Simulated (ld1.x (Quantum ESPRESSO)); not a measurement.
# Silver: generating and testing a PAW potential

Aim: build the potential from the settings below, then test how well it stands in for the atom: other configurations, scattering, ghost states and the plane-wave cutoff that it needs.

Program: ld1.x (Quantum ESPRESSO) 7.5. Reference atom: PBE, scalar-relativistic, spherical and spin-unpolarised. All values are calculated.

## 1. The atom and the settings

Typed settings, in words:

```json
{
  "element": "silver (Ag, Z = 47)",
  "type": "PAW",
  "frozen core": "[Ar] 3d10 4s2",
  "valence charge": "17",
  "reference configuration": "4p6 4d10 5s1 5p0",
  "partial waves": "5s (bound): rcut 2.50, rcutus 2.65 bohr; 5s channel at 0.9 Ry: rcut 2.50, rcutus 2.65 bohr; 4p (bound): rcut 1.70, rcutus 2.15 bohr; 5p (bound, empty): rcut 1.70, rcutus 2.15 bohr; 4d (bound): rcut 1.70, rcutus 1.90 bohr; 4d channel at 0.4 Ry: rcut 1.70, rcutus 1.90 bohr",
  "local potential": "all-electron potential smoothed inside 1.80 bohr (lloc = -1)",
  "core correction": "Bessel-smoothed model core inside 1.95 bohr",
  "augmentation charge": "PSQ, radius 1.55 bohr"
}
```

## 2. Generating the potential

Ag.in reads:

```
 &input
   title='Ag', zed=47., rel=1, dft='PBE', iswitch=3,
   config='[Kr] 4d10 5s1 5p0',
   nld=3, rlderiv=2.90, eminld=-6.0, emaxld=5.0, deld=0.02
 /
 &inputp
   pseudotype=3, lpaw=.true., tm=.true., lloc=-1, rcloc=1.80,
   nlcc=.true., new_core_ps=.true., rcore=1.95,
   which_augfun='PSQ', rmatch_augfun=1.55,
   file_pseudopw='Ag.UPF', file_wfcaegen='ae.wfc', file_wfcncgen='nc.wfc', file_beta='beta', file_chi='chi', file_wfcusgen='us.wfc'
 /
6
5S  1  0   1.00   0.00  2.50  2.65  0.0
5S  1  0   0.00   0.90  2.50  2.65  0.0
4P  2  1   6.00   0.00  1.70  2.15  0.0
5P  3  1   0.00   0.00  1.70  2.15  0.0
4D  3  2  10.00   0.00  1.70  1.90  0.0
4D  3  2   0.00   0.40  1.70  1.90  0.0
 &test
   configts(1)='4p6 4d10 5s1 5p0'
 /
```

On the command line:

```console
$ ld1.x < Ag.in > Ag.out
```

What the program wrote to Ag.out (without the banner and most projector matrices):

```text
     Program LD1 v.7.5
     --------------------------- All-electron run ----------------------------

     Ag
     scalar relativistic calculation

     atomic number is 47.00
     dft =PBE   lsd =0 sic =0 latt =0  beta=0.20 tr2=1.0E-14
     Exchange-correlation= PBE
                           (   1   4   3   4   0   0   0)
     mesh =1237 r(mesh) =  99.46963 a.u. xmin = -7.00 dx = 0.01250
     1 Ry =  13.60569312 eV, c = 137.03599908

     n l     nl                  e(Ry)          e(Ha)          e(eV)
     1 0     1S 1( 2.00)     -1861.7536      -930.8768    -25330.4483
     2 0     2S 1( 2.00)      -274.1154      -137.0577     -3729.5296
     2 1     2P 1( 6.00)      -245.8688      -122.9344     -3345.2153
     3 0     3S 1( 2.00)       -50.2523       -25.1262      -683.7174
     3 1     3P 1( 6.00)       -40.9750       -20.4875      -557.4932
     4 0     4S 1( 2.00)        -6.9861        -3.4931       -95.0511
     4 1     4P 1( 6.00)        -4.3046        -2.1523       -58.5668
     3 2     3D 1(10.00)       -26.3476       -13.1738      -358.4778
     4 2     4D 1(10.00)        -0.5471        -0.2735        -7.4433
     5 0     5S 1( 1.00)        -0.3237        -0.1619        -4.4046
     5 1     5P 1( 0.00)        -0.0541        -0.0271        -0.7367

     final scf error:  5.8E-15 reached in  29 iterations

     Etot =  -10632.075544 Ry,   -5316.037772 Ha, -144656.757108 eV

     Ekin =   11045.682223 Ry,    5522.841111 Ha,  150284.162659 eV
     Encl =  -25700.050737 Ry,  -12850.025369 Ha, -349667.003579 eV
     Eh   =    4320.465290 Ry,    2160.232645 Ha,   58782.924888 eV
     Exc  =    -298.172319 Ry,    -149.086160 Ha,   -4056.841075 eV

     normalization and overlap integrals

     s(1S/1S) =  1.000000  <r> =   0.0311  <r2> =    0.0013  r(max) =   0.0202
     s(2S/2S) =  1.000000  <r> =   0.1349  <r2> =    0.0215  r(max) =   0.1136
     s(2P/2P) =  1.000000  <r> =   0.1177  <r2> =    0.0169  r(max) =   0.0907
     s(3S/3S) =  1.000000  <r> =   0.3685  <r2> =    0.1553  r(max) =   0.3328
     s(3P/3P) =  1.000000  <r> =   0.3676  <r2> =    0.1569  r(max) =   0.3246
     s(4S/4S) =  1.000000  <r> =   0.9120  <r2> =    0.9431  r(max) =   0.8186
     s(4P/4P) =  1.000000  <r> =   1.0010  <r2> =    1.1499  r(max) =   0.8714
     s(3D/3D) =  1.000000  <r> =   0.3458  <r2> =    0.1425  r(max) =   0.2725
     s(4D/4D) =  1.000000  <r> =   1.4179  <r2> =    2.5077  r(max) =   1.0381
     s(5S/5S) =  1.000000  <r> =   3.1661  <r2> =   11.7172  r(max) =   2.4902
     s(5P/5P) =  1.000000  <r> =   5.3534  <r2> =   35.0967  r(max) =   3.8569

     ------------------------ End of All-electron run ------------------------

     --------------------- Generating PAW atomic setup --------------------

      Generating local potential from pseudized AE potential:
      Matching radius rcloc =   1.8000

      Local pseudo, rcloc= 1.822 Estimated cut-off energy=     7.64 Ry

      Computing core charge for nlcc:

       r > 1.96 : true rho core
      Core charge pseudized with two Bessel functions
      Integrated core pseudo-charge :   0.69
      Wfc-us  5S rcutus= 2.651  Estimated cut-off energy=     6.43 Ry
      Wfc-us  5S rcutus= 2.651  Estimated cut-off energy=     9.12 Ry
      Wfc-us  4P rcutus= 2.170  Estimated cut-off energy=    19.05 Ry
      Wfc-us  5P rcutus= 2.170  Estimated cut-off energy=    14.51 Ry
      Wfc-us  4D rcutus= 1.915  Estimated cut-off energy=    31.96 Ry
      Wfc-us  4D rcutus= 1.915  Estimated cut-off energy=    44.64 Ry

     Required augmentation: PSQ   radius:    1.550000

     Q pseudized with Bessel functions
     Expected ecutrho=     173.1763 due to l1=  2   l2=  2

     Estimated PAW energy = -490.540602 Ryd

     The PAW screened D coefficients
     1.10024     1.17471     0.00000     0.00000     0.00000     0.00000
     1.17471     1.26873     0.00000     0.00000     0.00000     0.00000
     0.00000     0.00000    -3.71098    -0.26589     0.00000     0.00000
     0.00000     0.00000    -0.26589     0.04861     0.00000     0.00000
     0.00000     0.00000     0.00000     0.00000    -1.12756    -0.65090
     0.00000     0.00000     0.00000     0.00000    -0.65090    -0.40862

     The PAW descreened D coefficients (US)
     0.68416     0.68785     0.00000     0.00000     0.00000     0.00000
     0.68785     0.70187     0.00000     0.00000     0.00000     0.00000
     0.00000     0.00000     2.93128     0.75800     0.00000     0.00000
     0.00000     0.00000     0.75800     0.17617     0.00000     0.00000
     0.00000     0.00000     0.00000     0.00000     1.61488     1.16282
     0.00000     0.00000     0.00000     0.00000     1.16282     0.76274

     ------------------- End of pseudopotential generation -------------------

     [... the all-electron block is printed once more ...]


     Computing logarithmic derivative in   2.91136
     Computing logarithmic derivative in   2.91136
     Computing the partial wave expansion
     R is outside the sphere for l=    0 j= 0.00
     R is outside the sphere for l=    0 j= 0.00
     R is outside the sphere for l=    1 j= 0.00
     R is outside the sphere for l=    1 j= 0.00
     R is outside the sphere for l=    2 j= 0.00
     R is outside the sphere for l=    2 j= 0.00

     ---------------------- Testing the pseudopotential ----------------------

     Ag
     scalar relativistic calculation

     atomic number is 47.00   valence charge is 17.00
     dft = SLA  PW   PBX  PBC   lsd =0 sic =0 latt =0  beta=0.20 tr2=1.0E-14
     mesh =1237 r(mesh) =  99.46963 xmin = -7.00 dx = 0.01250

     n l     nl             e AE (Ry)        e PS (Ry)    De AE-PS (Ry)
     2 1     4P   1( 6.00)       -4.30458       -4.30458        0.00000
     3 2     4D   1(10.00)       -0.54707       -0.54707        0.00000
     1 0     5S   1( 1.00)       -0.32373       -0.32374        0.00000
     3 1     5P   1( 0.00)       -0.05415       -0.05415       -0.00000

     eps = 3.7E-17  iter =  4

     Etot =  -10632.075544 Ry,   -5316.037772 Ha, -144656.757108 eV
     Etotps =  -490.540613 Ry,    -245.270306 Ha,   -6674.145039 eV

     Ekin =     324.809359 Ry,     162.404680 Ha,    4419.256467 eV
     Encl =    -716.038577 Ry,    -358.019288 Ha,   -9742.201139 eV
     Ehrt =     198.860918 Ry,      99.430459 Ha,    2705.640625 eV
     Ecxc =    -298.172313 Ry,    -149.086157 Ha,   -4056.840993 eV
     (Ecc =      -0.461814 Ry,      -0.230907 Ha,      -6.283294 eV)

     ---------------------- End of pseudopotential test ----------------------
```

Run time: 2.2 s. Hardware: 1 thread of Neoverse-V1, shared host. This counts the later configuration tests of the new file too.

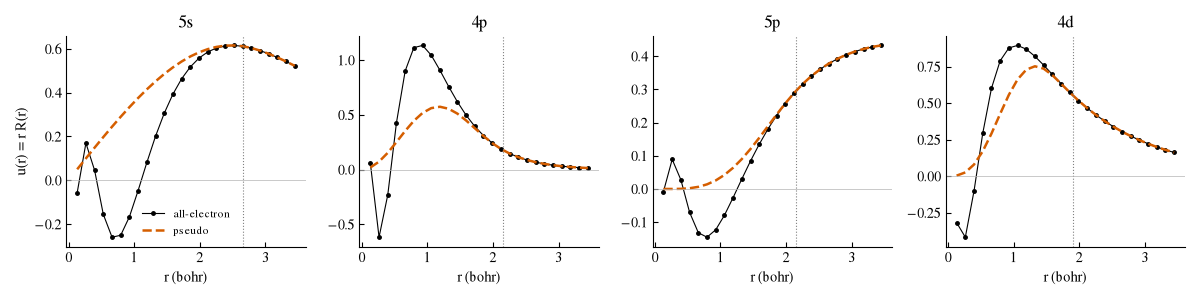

Bound waves of the atom and their pseudo partners (5s, 4p, 5p, 4d), with the matching radii dotted. The curves join 26 sampled radii, too few to resolve the innermost nodes.

## 3. Configuration tests

Ag.test.in reads:

```
 &input
   title='Ag', zed=47., rel=1, dft='PBE', iswitch=2,
   config='[Kr] 4d10 5s1 5p0'
 /
 &test
   file_pseudo='Ag.UPF', nconf=8,
   configts(1)='4p6 4d10 5s1 5p0',
   configts(2)='4p6 4d10 5s0 5p0',
   configts(3)='4p6 4d9 5s0 5p0',
   configts(4)='4p6 4d8 5s0 5p0',
   configts(5)='4p6 4d7 5s0 5p0',
   configts(6)='4p5 4d10 5s1 5p0',
   configts(7)='4p6 4d9 5s1 5p0',
   configts(8)='4p6 4d10 5s0 5p1'
 /
```

On the command line:

```console
$ ld1.x < Ag.test.in > Ag.test.out
```

Ag.test.out, the pseudopotential blocks, each with the warnings that came before it:

```text
     ---------------------- Testing the pseudopotential ----------------------

     Ag
     scalar relativistic calculation

     atomic number is 47.00   valence charge is 17.00
     dft =SLA  PW   PBX  PBC   lsd =0 sic =0 latt =0  beta=0.20 tr2=1.0E-14
     mesh =1237 r(mesh) =  99.46963 xmin = -7.00 dx = 0.01250

     n l     nl             e AE (Ry)        e PS (Ry)    De AE-PS (Ry)
     2 1     4P   1( 6.00)       -4.30458       -4.30458        0.00000
     3 2     4D   1(10.00)       -0.54707       -0.54707        0.00000
     1 0     5S   1( 1.00)       -0.32373       -0.32374        0.00000
     3 1     5P   1( 0.00)       -0.05415       -0.05415       -0.00000

     eps = 3.7E-17  iter =  4

     Etot =  -10632.075544 Ry,   -5316.037772 Ha, -144656.757108 eV
     Etotps =  -490.540613 Ry,    -245.270306 Ha,   -6674.145039 eV

     Ekin =     324.809359 Ry,     162.404680 Ha,    4419.256467 eV
     Encl =    -716.038577 Ry,    -358.019288 Ha,   -9742.201139 eV
     Ehrt =     198.860918 Ry,      99.430459 Ha,    2705.640625 eV
     Ecxc =    -298.172313 Ry,    -149.086157 Ha,   -4056.840993 eV
     (Ecc =      -0.461814 Ry,      -0.230907 Ha,      -6.283294 eV)

     ---------------------- End of pseudopotential test ----------------------

     Warning: n=3, l=1 expected 1 nodes, found 0
     ---------------------- Testing the pseudopotential ----------------------

     Ag
     [...]
     n l     nl             e AE (Ry)        e PS (Ry)    De AE-PS (Ry)
     2 1     4P   1( 6.00)       -4.91145       -4.91085       -0.00060
     3 2     4D   1(10.00)       -1.14941       -1.14926       -0.00016
     1 0     5S   1( 0.00)       -0.82952       -0.82956        0.00004
     3 1     5P   1( 0.00)       -0.46274       -0.46274        0.00000

     eps = 6.8E-15  iter = 14

     Etot =  -10631.505396 Ry,   -5315.752698 Ha, -144648.999851 eV
     Etotps =  -489.970314 Ry,    -244.985157 Ha,   -6666.385727 eV
     dEtot_ae =       0.570148 Ry
     dEtot_ps =       0.570299 Ry,   Delta E=      -0.000151 Ry

     [...]
     ---------------------- End of pseudopotential test ----------------------

     ---------------------- Testing the pseudopotential ----------------------

     Ag
     [...]
     n l     nl             e AE (Ry)        e PS (Ry)    De AE-PS (Ry)
     2 1     4P   1( 6.00)       -5.95168       -5.95358        0.00190
     3 2     4D   1( 9.00)       -2.12347       -2.12454        0.00107
     1 0     5S   1( 0.00)       -1.52825       -1.52833        0.00008
     3 1     5P   1( 0.00)       -1.05448       -1.05448        0.00000

     eps = 3.3E-15  iter =  8

     Etot =  -10629.880051 Ry,   -5314.940025 Ha, -144626.885902 eV
     Etotps =  -488.344540 Ry,    -244.172270 Ha,   -6644.265953 eV
     dEtot_ae =       2.195493 Ry
     dEtot_ps =       2.196072 Ry,   Delta E=      -0.000579 Ry

     [...]
     ---------------------- End of pseudopotential test ----------------------

     Warning: n=2, l=1 expected 0 nodes, found 1
     ---------------------- Testing the pseudopotential ----------------------

     Ag
     [...]
     n l     nl             e AE (Ry)        e PS (Ry)    De AE-PS (Ry)
     2 1     4P   1( 6.00)       -7.11735       -7.12525        0.00790  !
     3 2     4D   1( 8.00)       -3.21492       -3.21981        0.00490
     1 0     5S   1( 0.00)       -2.31048       -2.31081        0.00034
     3 1     5P   1( 0.00)       -1.74292       -1.74292        0.00000

     eps = 1.4E-15  iter =  9

     Etot =  -10627.219911 Ry,   -5313.609956 Ha, -144590.692866 eV
     Etotps =  -485.681382 Ry,    -242.840691 Ha,   -6608.031834 eV
     dEtot_ae =       4.855632 Ry
     dEtot_ps =       4.859231 Ry,   Delta E=      -0.003599 Ry

     [...]
     ---------------------- End of pseudopotential test ----------------------

     ---------------------- Testing the pseudopotential ----------------------

     Ag
     [...]
     n l     nl             e AE (Ry)        e PS (Ry)    De AE-PS (Ry)
     2 1     4P   1( 6.00)       -8.38385       -8.40233        0.01848  !
     3 2     4D   1( 7.00)       -4.40306       -4.41562        0.01256  !
     1 0     5S   1( 0.00)       -3.16250       -3.16256        0.00006
     3 1     5P   1( 0.00)       -2.50954       -0.80501       -1.70453  !

     eps = 1.1E-16  iter =  9

     Etot =  -10623.418864 Ry,   -5311.709432 Ha, -144538.976976 eV
     Etotps =  -481.871443 Ry,    -240.935721 Ha,   -6556.194975 eV
     dEtot_ae =       8.656680 Ry
     dEtot_ps =       8.669170 Ry,   Delta E=      -0.012490 Ry

     [...]
     ---------------------- End of pseudopotential test ----------------------

     ---------------------- Testing the pseudopotential ----------------------

     Ag
     [...]
     n l     nl             e AE (Ry)        e PS (Ry)    De AE-PS (Ry)
     2 1     4P   1( 5.00)       -5.32432       -5.33263        0.00832  !
     3 2     4D   1(10.00)       -1.47791       -1.48105        0.00315
     1 0     5S   1( 1.00)       -0.94656       -0.94427       -0.00229
     3 1     5P   1( 0.00)       -0.53977       -0.53977        0.00000

     eps = 7.9E-15  iter = 11

     Etot =  -10627.280108 Ry,   -5313.640054 Ha, -144591.511885 eV
     Etotps =  -485.738286 Ry,    -242.869143 Ha,   -6608.806061 eV
     dEtot_ae =       4.795435 Ry
     dEtot_ps =       4.802326 Ry,   Delta E=      -0.006891 Ry

     [...]
     ---------------------- End of pseudopotential test ----------------------

     ---------------------- Testing the pseudopotential ----------------------

     Ag
     [...]
     n l     nl             e AE (Ry)        e PS (Ry)    De AE-PS (Ry)
     2 1     4P   1( 6.00)       -5.23074       -5.23344        0.00270
     3 2     4D   1( 9.00)       -1.41433       -1.41533        0.00100
     1 0     5S   1( 1.00)       -0.93802       -0.93786       -0.00016
     3 1     5P   1( 0.00)       -0.53653       -0.53653        0.00000

     eps = 4.7E-15  iter = 11

     Etot =  -10631.108892 Ry,   -5315.554446 Ha, -144643.605148 eV
     Etotps =  -489.573559 Ry,    -244.786780 Ha,   -6660.987609 eV
     dEtot_ae =       0.966651 Ry
     dEtot_ps =       0.967053 Ry,   Delta E=      -0.000402 Ry

     [...]
     ---------------------- End of pseudopotential test ----------------------

     ---------------------- Testing the pseudopotential ----------------------

     Ag
     [...]
     n l     nl             e AE (Ry)        e PS (Ry)    De AE-PS (Ry)
     2 1     4P   1( 6.00)       -4.45436       -4.45386       -0.00049
     3 2     4D   1(10.00)       -0.69327       -0.69307       -0.00020
     1 0     5S   1( 0.00)       -0.42303       -0.42301       -0.00002
     3 1     5P   1( 1.00)       -0.12424       -0.12424       -0.00001

     eps = 7.1E-15  iter = 12

     Etot =  -10631.791410 Ry,   -5315.895705 Ha, -144652.891267 eV
     Etotps =  -490.256412 Ry,    -245.128206 Ha,   -6670.278298 eV
     dEtot_ae =       0.284134 Ry
     dEtot_ps =       0.284200 Ry,   Delta E=      -0.000066 Ry

     [...]
     ---------------------- End of pseudopotential test ----------------------
```

Excitation and ionisation energies from 4p6 4d10 5s1 5p0, with the error of the potential. A star marks tests that logged a warning.

| valence configuration | charge | ΔE all-electron (eV) | error AE − PS (meV) |
| --- | --- | --- | --- |
| 4p6 4d10 5s0 5p0 * | +1 | 7.757 | -2.1 |
| 4p6 4d9 5s0 5p0 | +2 | 29.871 | -7.9 |
| 4p6 4d8 5s0 5p0 * | +3 | 66.064 | -49 |
| 4p6 4d7 5s0 5p0 | +4 | 117.780 | -170 |
| 4p5 4d10 5s1 5p0 | +1 | 65.245 | -94 |
| 4p6 4d9 5s1 5p0 | +1 | 13.152 | -5.5 |
| 4p6 4d10 5s0 5p1 | 0 | 3.866 | -0.9 |

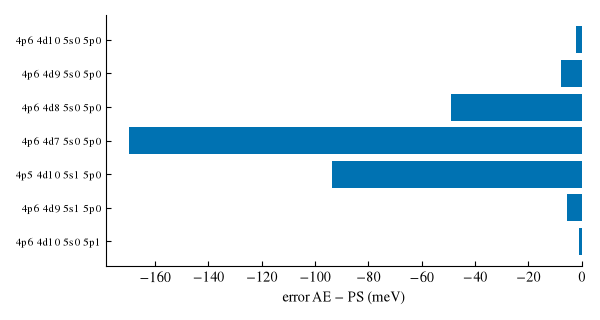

Error of the potential in each test configuration.

## 4. Does it scatter like the atom?

Taken from the files of the generation run. The phase is arctan(r·u′/u) with u = r·R, unwrapped, with energies in Ry. A pole is an energy at which the radial function vanishes at the test radius. The pseudo phase is shifted by a multiple of π to meet the all-electron one at the reference energy. Levels narrower than the energy grid can be missing from the poles. The last column is the largest difference on the grid between −1 and +1 Ry.

| channel | radius (bohr) | reference (Ry) | poles AE | poles PS | window around the reference with phases within 0.05 rad (Ry) | largest difference near zero (rad) |
| --- | --- | --- | --- | --- | --- | --- |
| s | 2.91 | -0.32 | 1.04 | -0.65, 1.04 | above -0.6 | 3.140 |
| p | 2.91 | -0.05 | -4.29, 2.08 | -4.29, 1.91 | below 2.4 | 0.008 |
| d | 2.91 | -0.55 | -0.42, 4.05 | -0.42, 4.05 | the whole range | 0.000 |

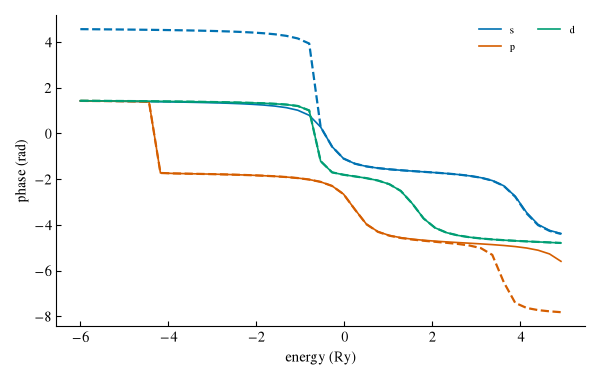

All-electron (solid) and pseudo (dashed) phases against energy.

## 5. Plane-wave convergence, by spherical Bessel functions

A separate test, outside the generator: the pseudo-atom's Hamiltonian at the reference potential is diagonalised in spherical Bessel functions j_l(qr) that vanish at 20 bohr, with q² up to the cutoff.

All-electron valence levels (Ry): 5s -0.3237, 4p -4.3046, 5p -0.0541, 4d -0.5471. The lowest levels of each channel (Ry) by cutoff; the last column sums, over occupied levels, occupation times the distance from the level at 400 Ry. A positive value at high cutoff is not a bound level.

| cutoff (Ry) | s #1 | s #2 | p #1 | p #2 | d #1 | f #1 | Σ f·Δε (mRy) |
| --- | --- | --- | --- | --- | --- | --- | --- |
| 8 | -0.3237 | 0.0093 | -2.0176 | -0.0406 | -0.0192 | 0.1106 | 19000.9 |
| 10 | -0.3237 | 0.0093 | -3.8061 | -0.0529 | -0.1681 | 0.1106 | 6780.5 |
| 15 | -0.3237 | 0.0093 | -4.3010 | -0.0540 | -0.4156 | 0.1106 | 1336.9 |
| 18 | -0.3237 | -0.2866 | -4.3038 | -0.0540 | -0.5043 | 0.1106 | 432.4 |
| 25 | -0.5573 | -0.3237 | -4.3042 | -0.0541 | -0.5421 | 0.1106 | 52.0 |
| 30 | -0.6193 | -0.3237 | -4.3045 | -0.0541 | -0.5463 | 0.1106 | 8.1 |
| 40 | -0.6502 | -0.3237 | -4.3045 | -0.0541 | -0.5467 | 0.1106 | 3.9 |
| 45 | -0.6521 | -0.3237 | -4.3046 | -0.0541 | -0.5469 | 0.1106 | 1.9 |
| 50 | -0.6530 | -0.3237 | -4.3046 | -0.0541 | -0.5470 | 0.1106 | 0.7 |
| 55 | -0.6531 | -0.3237 | -4.3046 | -0.0541 | -0.5470 | 0.1106 | 0.7 |
| 60 | -0.6531 | -0.3237 | -4.3046 | -0.0541 | -0.5470 | 0.1106 | 0.6 |
| 400 | -0.6532 | -0.3237 | -4.3046 | -0.0541 | -0.5471 | 0.1106 | 0.0 |

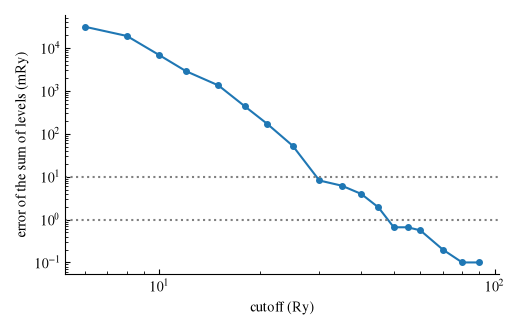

Occupation-weighted error of the valence levels against the cutoff; the dotted lines mark 10 and 1 mRy.

The sum stays within 10 mRy from 30 Ry and within 1 mRy from 50 Ry. The sum leaves out empty levels, which can need more. Ghost test: ghost state, bound below the all-electron valence or empty levels of the same l: s at -8.9 eV.

## 6. Summary of results

| quantity | value |
| --- | --- |
| cutoffs for 10 and 1 mRy, occupied levels | 30 Ry and 50 Ry |
| bound ghosts | s at -8.89 eV |
| largest test error (AE − PS) | -170 meV, for 4p6 4d7 5s0 5p0 |
| largest phase difference near zero energy, channels read | 3.140 rad |
| lowest eigenvalue of the overlap (Bessel basis) | 0.296 (s) |
| density cutoff estimated by the generator | 173 Ry |

What this shows: It has a bound ghost (s), a state that the atom doesn't have, and that rules the file out. The worst unpolarised test, 4p6 4d7 5s0 5p0, is off by 170 meV on 117.8 eV; by total energies transferability rates as fair for so large an energy. That test lies far up in energy; among those under 40 eV, nearer to bonding, the largest error is 7.9 meV. It counts as soft on the atom at that tolerance, with 30 Ry needed at the looser tolerance. The slowest occupied level is 4d: taken alone it needs 30 Ry to come within 1 mRy, against 18 Ry for 4p. Of the channels read, s scatters worst near zero energy, by up to 3.14 rad. A step near π is an extra or missing state, not a misfit of shape. The pseudo curves have a pole with no partner nearby in the atom's: s at -0.65 Ry.
